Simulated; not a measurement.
```
Sn Ge O
1.0
     3.53242    0.00000    0.00000
     0.00000   14.87057    0.00000
     0.00000    0.00000    4.13422
Sn Ge O
4 2 6
Direct
  0.00000 0.92153 0.47703
  0.00000 0.59371 0.51836
  0.50000 0.07847 0.97703
  0.50000 0.40630 0.01836
  0.00000 0.26082 0.55823
  0.50000 0.73918 0.05823
  0.00000 0.32124 0.97288
  0.00000 0.99002 0.97822
  0.00000 0.66565 0.99527
  0.50000 0.33435 0.49527
  0.50000 0.00998 0.47822
  0.50000 0.67876 0.47288
```

Space group Pmn2₁; a structure generated by program, which may or may not match a known phase; not relaxed (largest force 0.5 eV/Å); computed pressure about −4 GPa in this cell.

Method: DFT r2SCAN, scalar-relativistic, plane waves, PAW.

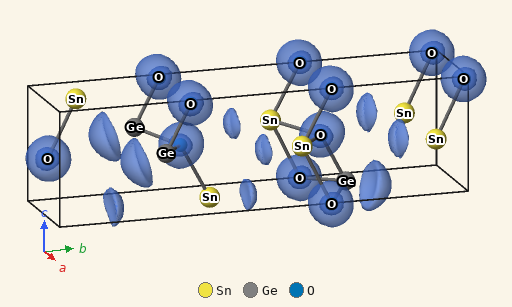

Sn2GeO3. Isosurface of the electron localisation function at 0.75 (blue), seen slightly off an axis. Only the valence region is drawn (cores and ρ < 0.01 e/Å³ removed). Sticks mark near contacts.

**Where are the electrons localised?**

At this value the surface marks out two lobes on Ge, pointing away from the bonds (lone pairs), four lobes on Sn, pointing away from the bonds (lone pairs) and six regions wrapped around O (the valence shell of each), counted in one cell of 12 atoms. Any copies at cell faces, edges or corners count once.

Values along some short contacts:
Ge–O (1.94 Å): the ELF peaks at about 0.80 in the valence shell of O, 0.6 Å from its nucleus, and is about 0.45 at the midpoint. Sn–O (2.18 Å): the ELF peaks at about 0.85 in the valence shell of O, 0.6 Å from its nucleus, and is about 0.20 at the midpoint; no localised pair shows between them.

Cost: the r2SCAN single point behind this (12 atoms in its input) took 2.8 min of wall time on 4 threads of Intel Xeon Platinum 8175M (Skylake/Cascade Lake), with a peak memory of 2.6 GiB. The command was `dft run input.yaml --threads 4 --pin off --max-ram 8192MiB --backend cpu --events-out ev --progress --plain --runs-dir out`. The host was shared, so the time is rough. The program was a development build.
